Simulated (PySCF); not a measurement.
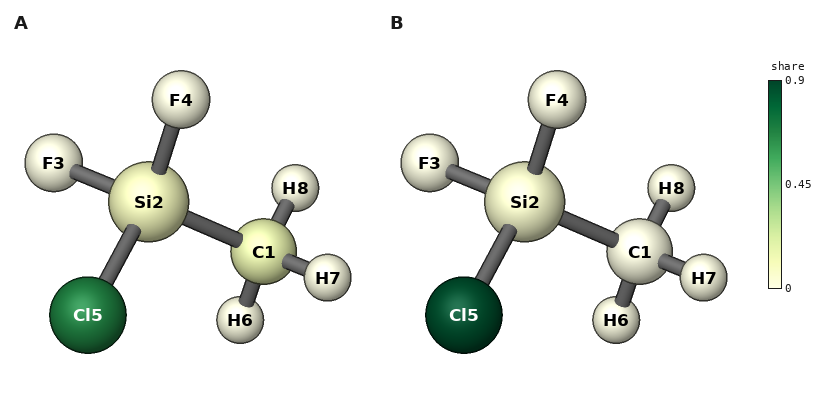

Each panel colours the atoms by their Löwdin share in one orbital (up to four of the largest shares; other atoms are shown as zero). Computed geometry: PBE0-D3(BJ)/def2-SVP optimisation. No frequency run is at hand to confirm it as a minimum. Method: PBE0/def2-SVPD in benzene (IEF-PCM) (PySCF 2.14.0).

### The panels show the HOMO−1, HOMO, in some order. Which is which?

A: HOMO, −9.72 eV; Cl5 0.68, C1 0.14, Si2 0.10
B: HOMO−1, −9.93 eV; Cl5 0.87, Si2 0.06

The TDDFT PBE0/def2-SVPD run behind this (8 atoms in its input) took 11 s of wall time on one thread (processor not recorded).
